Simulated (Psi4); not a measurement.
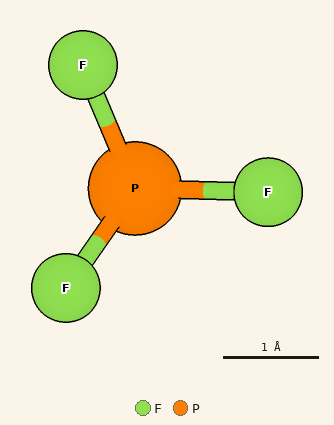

Figure 1. The structure as given in the input (ball-and-stick view, seen on its broad side).

# Run report: PF₃ (charge −1), energy and gradient calculation

PF₃, charge −1, multiplicity 2, computed with HF/6-311+G**, UHF (Psi4 1.11).

The geometry is that of the parent species in another charge or spin state. The geometry comes from this level: PBE0-D4/def2-TZVP.

The input (job.py)
```python
import psi4

psi4.set_memory(1600000000)
psi4.set_num_threads(1)
psi4.core.set_output_file('run.log', False)

geom = psi4.geometry("""
-1 2
F      1.57678748    -1.25326637     1.65256550
P     -0.56219352     0.59450784     0.74133956
F     -2.00670017    -1.31619425    -1.01459396
F      0.99210622     1.97514175    -1.37950007
units bohr
symmetry c1
""")

psi4.set_options({
    'basis': '6-311+G**',
    'reference': 'uhf',
    'puream': True,
    'e_convergence': 1e-09,
    'd_convergence': 1e-08,
    'scf_type': 'pk',
    'maxiter': 100,
})

e = psi4.gradient("hf", molecule=geom)
print('gradient / Eh bohr^-1')
print(e.np.round(6))
```

Hardware: 1 thread of AMD EPYC (Zen 3), 128 GiB of memory available, shared host.

Command:
```bash
python job.py
```

The program's output
```
gradient() will perform analytic gradient computation.

   => Loading Basis Set <=

    Name: 6-311+G**
    Role: ORBITAL
    Keyword: BASIS

         ---------------------------------------------------------
                                   SCF
                              UHF Reference
                        1 Threads,   1525 MiB Core
         ---------------------------------------------------------

  ==> Geometry <==

    Molecular point group: c1
    Full point group: C1

    Geometry (in Bohr), charge = -1, multiplicity = 2:

       Center              X                  Y                   Z               Mass
    ------------   -----------------  -----------------  -----------------  -----------------
         F            1.653319793989    -1.334238498269     1.551686554028    18.998403162730
         P           -0.485661206011     0.513535711731     0.640460614028    30.973761998420
         F           -1.930167856011    -1.397166378269    -1.115472905972    18.998403162730
         F            1.068638533989     1.894169621731    -1.480379015972    18.998403162730

  Running in c1 symmetry.

  Rotational constants: A =      0.25828  B =      0.25827  C =      0.15876 [cm^-1]
  Rotational constants: A =   7743.11267  B =   7742.64725  C =   4759.56529 [MHz]
  Nuclear repulsion =  190.762092295132391

  Charge       = -1
  Multiplicity = 2
  Electrons    = 43
  Nalpha       = 22
  Nbeta        = 21

  ==> Algorithm <==

  SCF Algorithm Type is PK.
  DIIS enabled.
  MOM disabled.
  Fractional occupation disabled.
  Guess Type is SAD.
  Energy threshold   = 1.00e-09
  Density threshold  = 1.00e-08
  Integral threshold = 1.00e-12

  ==> Primary Basis <==

  Basis Set: 6-311+G**
    Blend: 6-311+G**
    Number of shells: 44
    Number of basis functions: 96
    Number of Cartesian functions: 100
    Spherical Harmonics?: true
    Max angular momentum: 2

  ==> Integral Setup <==

  Using in-core PK algorithm.
   Calculation information:
      Number of atoms:                   4
      Number of AO shells:              44
      Number of primitives:             82
      Number of atomic orbitals:       100
      Number of basis functions:        96

      Integral cutoff                 1.00e-12
      Number of threads:                 1

  Performing in-core PK
  Using 21682992 doubles for integral storage.
  We computed 425925 shell quartets total.
  Whereas there are 490545 unique shell quartets.

  ==> DiskJK: Disk-Based J/K Matrices <==

    J tasked:                  Yes
    K tasked:                  Yes
    wK tasked:                  No
    Memory [MiB]:             1144
    Schwarz Cutoff:          1E-12

  Minimum eigenvalue in the overlap matrix is 2.2646132455E-03.
  Reciprocal condition number of the overlap matrix is 3.5827565250E-04.
    Using symmetric orthogonalization.

  ==> Pre-Iterations <==

  SCF Guess: Superposition of Atomic Densities via on-the-fly atomic UHF (no occupation information).

   -------------------------
    Irrep   Nso     Nmo
   -------------------------
     A         96      96
   -------------------------
    Total      96      96
   -------------------------

  ==> Iterations <==

                        Total Energy        Delta E     RMS |[F,P]|

   @UHF iter SAD:  -638.61358809796332   -6.38614e+02   0.00000e+00
   @UHF iter   1:  -639.06957221771552   -4.55984e-01   5.25613e-03 DIIS/ADIIS
   @UHF iter   2:  -639.13484539809542   -6.52732e-02   3.13749e-03 DIIS/ADIIS
   @UHF iter   3:  -639.15941203695661   -2.45666e-02   4.19657e-04 DIIS/ADIIS
   @UHF iter   4:  -639.16234709504977   -2.93506e-03   2.13244e-04 DIIS/ADIIS
   @UHF iter   5:  -639.16426794392169   -1.92085e-03   1.57450e-04 DIIS/ADIIS
   @UHF iter   6:  -639.16615679168331   -1.88885e-03   9.15188e-05 DIIS
   @UHF iter   7:  -639.16702531068006   -8.68519e-04   4.64288e-05 DIIS
   @UHF iter   8:  -639.16716530947826   -1.39999e-04   2.95151e-05 DIIS
   @UHF iter   9:  -639.16722806430346   -6.27548e-05   1.52539e-05 DIIS
[... 42 lines of further cycles ...]
   @UHF iter  52:  -639.16724549645755   -1.49440e-08   1.51008e-07 DIIS
   @UHF iter  53:  -639.16724549640480    5.27507e-11   9.38344e-08 DIIS
   @UHF iter  54:  -639.16724551100447   -1.45997e-08   8.67777e-08 DIIS
   @UHF iter  55:  -639.16724556795168   -5.69472e-08   6.84999e-08 DIIS
   @UHF iter  56:  -639.16724562314766   -5.51960e-08   7.29290e-08 DIIS
   @UHF iter  57:  -639.16724567184610   -4.86984e-08   8.21147e-08 DIIS
   @UHF iter  58:  -639.16724569278881   -2.09427e-08   3.85854e-08 DIIS
   @UHF iter  59:  -639.16724570050405   -7.71524e-09   2.42348e-08 DIIS
   @UHF iter  60:  -639.16724570099996   -4.95902e-10   1.13394e-08 DIIS
   @UHF iter  61:  -639.16724570111808   -1.18121e-10   5.55749e-09 DIIS
  Energy and wave function converged.

  ==> Post-Iterations <==

   @Spin Contamination Metric:   3.087234213E-03
   @S^2 Expected:                7.500000000E-01
   @S^2 Observed:                7.530872342E-01
   @S   Expected:                5.000000000E-01
   @S   Observed:                5.000000000E-01

    Orbital Energies [Eh]
    ---------------------

    Alpha Occupied:

       1A    -79.958721     2A    -26.175999     3A    -26.173046
       4A    -26.173029     5A     -7.485769     6A     -5.380308
       7A     -5.379306     8A     -5.375762     9A     -1.531860
      10A     -1.477536    11A     -1.475656    12A     -0.758043
      13A     -0.628833    14A     -0.627625    15A     -0.604216
      16A     -0.561369    17A     -0.561090    18A     -0.514844
      19A     -0.514191    20A     -0.504198    21A     -0.296030
      22A      0.059627

    Alpha Virtual:

      23A      0.181626    24A      0.191731    25A      0.206034
      26A      0.268307    27A      0.299580    28A      0.401994
      29A      0.450433    30A      0.451659    31A      0.464094
      32A      0.464516    33A      0.473540    34A      0.513174
      35A      0.541315    36A      0.552277    37A      0.557279
      38A      0.561070    39A      0.566879    40A      0.569665
      41A      0.646562    42A      0.720747    43A      0.721352
      44A      1.030070    45A      1.039786    46A      1.040013
      47A      1.151125    48A      1.370698    49A      1.370751
      50A      1.669458    51A      1.670655    52A      1.693398
      53A      1.727655    54A      1.729644    55A      1.783151
      56A      1.802180    57A      1.820197    58A      1.822615
      59A      2.055185    60A      2.059514    61A      2.065721
      62A      2.384500    63A      2.385732    64A      2.386484
      65A      4.294374    66A      4.325330    67A      4.328385
      68A      4.330764    69A      4.331347    70A      4.337937
      71A      4.338537    72A      4.352656    73A      4.353642
      74A      4.453509    75A      4.455493    76A      4.485703
      77A      4.614523    78A      4.853315    79A      4.855616
      80A      6.976776    81A      6.980814    82A      6.982299
      83A      7.043223    84A      7.076596    85A      7.078105
      86A      7.117257    87A      7.193108    88A      7.195051
      89A      7.852320    90A     14.933805    91A     14.933919
      92A     14.992388    93A     68.883971    94A     68.885988
      95A     68.894661    96A    166.368520

    Beta Occupied:

       1A    -79.958371     2A    -26.174527     3A    -26.171644
       4A    -26.171629     5A     -7.485568     6A     -5.379207
       7A     -5.377009     8A     -5.376316     9A     -1.528432
      10A     -1.474034    11A     -1.471764    12A     -0.755522
      13A     -0.626837    14A     -0.624272    15A     -0.600217
      16A     -0.557060    17A     -0.556698    18A     -0.513311
      19A     -0.510031    20A     -0.498869    21A     -0.285756

    Beta Virtual:

      22A      0.199611    23A      0.203110    24A      0.217433
      25A      0.221324    26A      0.304470    27A      0.322416
      28A      0.408974    29A      0.454911    30A      0.462187
      31A      0.474462    32A      0.480884    33A      0.486550
      34A      0.517233    35A      0.545796    36A      0.559568
      37A      0.559931    38A      0.572876    39A      0.573546
      40A      0.585445    41A      0.647974    42A      0.726012
      43A      0.728150    44A      1.032699    45A      1.045418
      46A      1.047134    47A      1.153626    48A      1.373334
      49A      1.377167    50A      1.672901    51A      1.673066
      52A      1.695519    53A      1.728940    54A      1.731970
      55A      1.786364    56A      1.804030    57A      1.821064
      58A      1.826731    59A      2.056021    60A      2.065856
      61A      2.067020    62A      2.386311    63A      2.388410
      64A      2.389047    65A      4.295753    66A      4.327414
      67A      4.329709    68A      4.332482    69A      4.333349
      70A      4.338996    71A      4.340901    72A      4.354371
      73A      4.355360    74A      4.455587    75A      4.456557
      76A      4.486794    77A      4.615476    78A      4.854587
      79A      4.856843    80A      6.977315    81A      6.983169
      82A      6.983948    83A      7.044731    84A      7.077533
      85A      7.080360    86A      7.119477    87A      7.193813
      88A      7.195939    89A      7.853039    90A     14.934002
      91A     14.937008    92A     14.992042    93A     68.884911
      94A     68.887198    95A     68.895793    96A    166.368563

    Final Occupation by Irrep:
              A
    DOCC [    21 ]
    SOCC [     1 ]
    NA   [    22 ]
    NB   [    21 ]

  @UHF Final Energy:  -639.16724570111808

   => Energetics <=

    Nuclear Repulsion Energy =            190.7620922951323905
    One-Electron Energy =               -1275.6638069593632281
    Two-Electron Energy =                 445.7344689631127608
    Total Energy =                       -639.1672457011181905

  UHF NO Occupations:
  HONO-2 :   20  A 1.9999333
  HONO-1 :   21  A 1.9986053
  HONO-0 :   22  A 1.0000000
  LUNO+0 :   23  A 0.0013947
  LUNO+1 :   24  A 0.0000667
  LUNO+2 :   25  A 0.0000232
  LUNO+3 :   26  A 0.0000211

Computation Completed

Properties will be evaluated at   0.000000,   0.000000,   0.000000 [a0]

Properties computed using the SCF density matrix

 Multipole Moments:

 ------------------------------------------------------------------------------------
     Multipole            Electronic (a.u.)      Nuclear  (a.u.)        Total (a.u.)
 ------------------------------------------------------------------------------------

 L = 1.  Multiply by 2.5417464519 to convert [e a0] to [Debye]
 Dipole X            :          0.5605117           -0.1588038            0.4017079
 Dipole Y            :         -0.6301412            0.1679184           -0.4622228
 Dipole Z            :         -1.0931058            0.2094209           -0.8836849
 Magnitude           :                                                    1.0751364

 ------------------------------------------------------------------------------------

	total time  =          9 seconds =       0.15 minutes

         ------------------------------------------------------------
                                   SCF GRAD
         ------------------------------------------------------------

  ==> Geometry <==

    Molecular point group: c1
    Full point group: C1

    Geometry (in Bohr), charge = -1, multiplicity = 2:

       Center              X                  Y                   Z               Mass
    ------------   -----------------  -----------------  -----------------  -----------------
         F            1.653319793989    -1.334238498269     1.551686554028    18.998403162730
         P           -0.485661206011     0.513535711731     0.640460614028    30.973761998420
         F           -1.930167856011    -1.397166378269    -1.115472905972    18.998403162730
         F            1.068638533989     1.894169621731    -1.480379015972    18.998403162730

  Nuclear repulsion =  190.762092295132391

  ==> Basis Set <==

  Basis Set: 6-311+G**
    Blend: 6-311+G**
    Number of shells: 44
    Number of basis functions: 96
    Number of Cartesian functions: 100
    Spherical Harmonics?: true
    Max angular momentum: 2

  ==> DirectJKGrad: Integral-Direct SCF Gradients <==

    Gradient:                    1
    J tasked:                  Yes
    K tasked:                  Yes
    wK tasked:                  No
    Integrals threads:           1
    Schwarz Cutoff:          1E-12

  -Total Gradient:
     Atom            X                  Y                   Z
    ------   -----------------  -----------------  -----------------
       1       -0.007502017558     0.007394923552     0.005457786308
       2        0.018070504948    -0.020900041911    -0.040922025399
       3       -0.007186635973     0.004629844959     0.017954000908
       4       -0.003381851417     0.008875273400     0.017510238183

	total time  =          5 seconds =       0.08 minutes
```

Standard output
```
gradient / Eh bohr^-1
[[-0.007502  0.007395  0.005458]
 [ 0.018071 -0.0209   -0.040922]
 [-0.007187  0.00463   0.017954]
 [-0.003382  0.008875  0.01751 ]]
```

Results in brief

- outcome: converged
- total energy: −639.167246 hartree
- basis functions: 96
- largest force: 2.539 eV/Å
- ⟨S²⟩: 0.753
- wall time: 16 s
- peak memory: 0.33 GiB

Remarks

Further notes kept with the run: unbound anion.
